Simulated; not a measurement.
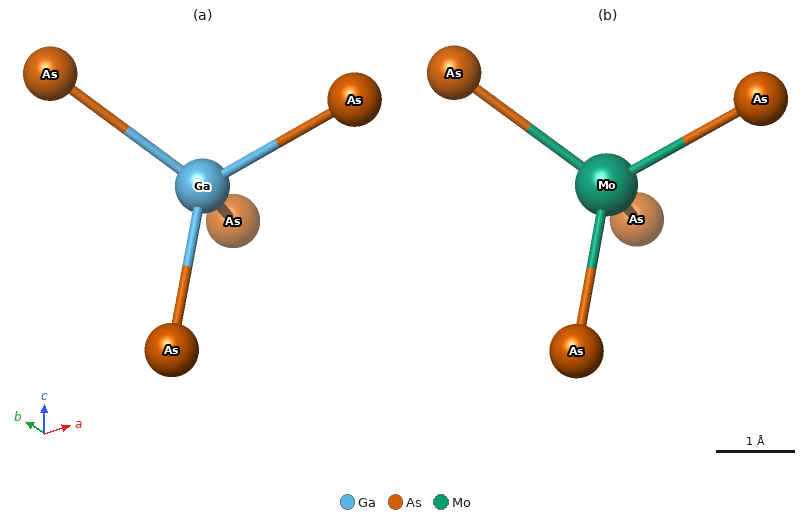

Left: perfect GaAs. Right: the same region with one point defect, after relaxing the atoms in a supercell of 64 sites. Style: ball-and-stick. Shown: the atoms within 3.3 Å of one point, from a free direction.

Method: DFT, PBEsol, PAW, plane waves. Settings: plane-wave cutoff 420 eV; k-point mesh 1 × 1 × 1; mesh shifted by (0.25, 0.25, 0.25); collinear spin. Fermi-Dirac smearing of 0.01 eV. A uniform background neutralises the charged cell. The axes drawn are those of the host's conventional cell.

Question: What kind of defect was made?

Answer: A gallium atom is replaced by molybdenum.

The charge state of the cell is +1.

Question: What does the relaxation do around it?

Answer: In the host the Ga atom has 4 As at 2.45 Å; the Mo atom ends with 4 As at 2.44 Å. Of the host's atoms, an arsenic atom moves furthest from its site, by 0.08 Å. The Mo atom itself moves 0.07 Å from where it was put. The cell's net moment is 2.00 μB.

Limits of the set-up: the cell is charged, on a uniform background, and energies carry no finite-size correction.

The PBEsol relaxation behind this (64 atoms in its input) took 10 s of wall time on one NVIDIA GB200 GPU, with 8 threads of Arm Neoverse V2. The machine was shared with other jobs. The program was a development build.
